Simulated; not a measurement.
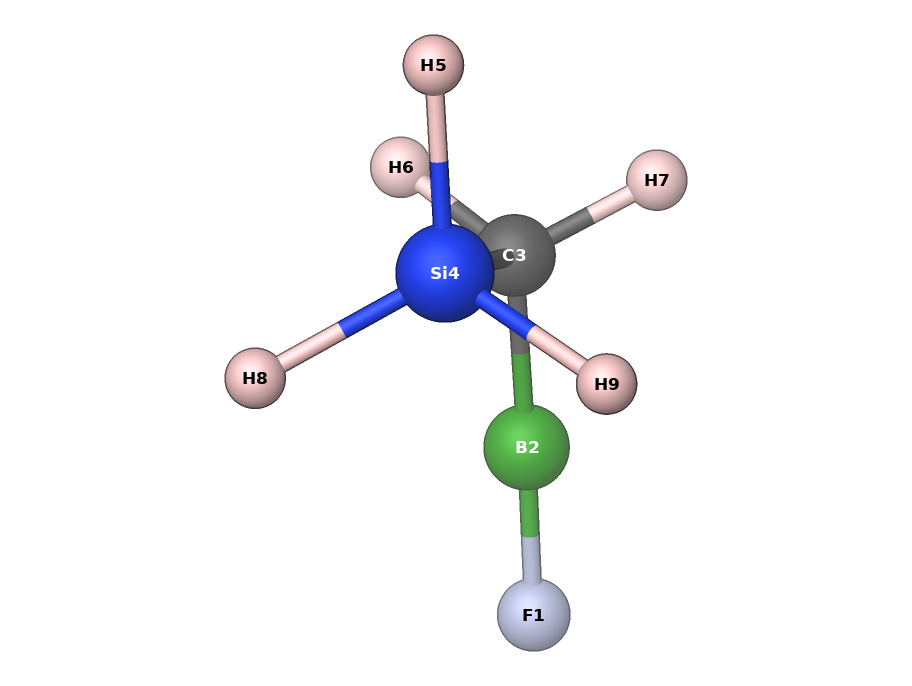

C3 lies behind Si4. The molecule seen a little off the Si4–C3 bond, Si4 in front. Atoms fade into the background with distance from the viewer. State: charge +1, singlet. The geometry was computed by an optimisation with PBE0-D4/def2-TZVP. No frequency run is at hand to confirm it as a minimum.

> What is the torsion angle H5–Si4–C3–B2? The sign is positive where the front bond must turn clockwise to cover the back bond.

−178°, antiperiplanar (anti). The bonds about Si4–C3 are staggered.

Cost: a run of the PBE0-D4/def2-TZVP calculation behind this (9 atoms in its input) took 18 s of wall time on 2 threads of Intel Xeon Platinum 8175M. The host was shared, so the time is rough. The program was a development build.
